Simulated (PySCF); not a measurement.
```xyz
23

B     1.2942    0.7305    0.9712
C     2.2070    0.3689   -0.2969
C     0.7889    0.3243   -0.7237
C     0.2693    1.4946   -1.5184
C    -0.0564   -0.6218   -0.1756
C     0.4049   -1.9465    0.3640
C    -1.5579   -0.4985   -0.2749
C    -2.1841    0.0648    0.9993
H     0.8905    1.8577    1.1501
H     1.2564   -0.0543    1.8862
H     2.7475   -0.5798   -0.2358
H     2.7854    1.1580   -0.7840
H     0.9904    2.3217   -1.4958
H     0.1368    1.1952   -2.5713
H    -0.6899    1.8795   -1.1486
H     1.4800   -1.9922    0.5673
H     0.1604   -2.7264   -0.3787
H    -0.1303   -2.2052    1.2899
H    -1.9715   -1.5023   -0.4694
H    -1.8484    0.1209   -1.1352
H    -3.2823    0.0758    0.9288
H    -1.9068   -0.5352    1.8793
H    -1.8379    1.0922    1.1851
```

Geometry: PBE0-D3(BJ)/def2-SVP.

Method: wB97X-D/def2-SVPD, SCF density, gas phase (PySCF 2.14.0).

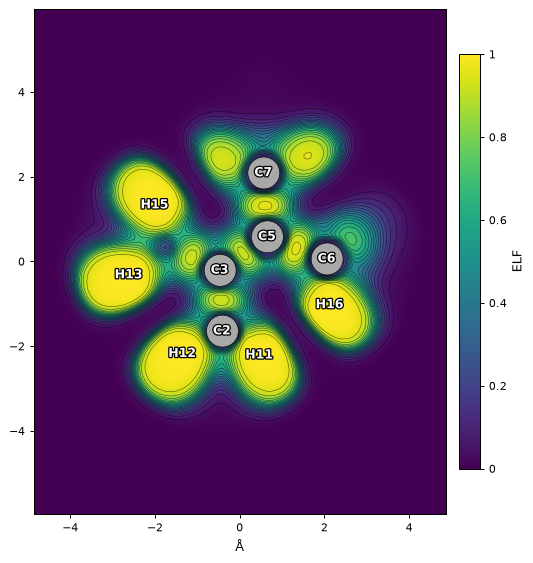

C7H15B (SMILES BC/C(C)=C(\C)CC). Electron localisation function on the plane of atoms C6, C5 and C7. Grey discs cover the atomic cores.

Q: Read the bonding off the picture.

A:
- The plane passes through C and H nuclei.
- C–C (1.38 Å): the ELF peaks at about 0.95 between the atoms (a covalent bond).
- C–H (1.09 Å): the ELF climbs to about 1 towards the hydrogen, as it does in any bond to H: a covalent bond by its length.
- C–C (1.48 Å): the ELF peaks at about 0.95 between the atoms; localised, covalent bonding.
- C–C (1.50 Å): the ELF peaks at about 0.95 between the atoms; a shared electron pair.

Time and hardware: the TDDFT wB97X-D/def2-SVPD run behind this (23 atoms in its input) took 4 min of wall time on one thread of Intel Xeon at 2.7 GHz, with a peak memory of 1.3 GiB. The host was shared with other jobs, which can slow a run.
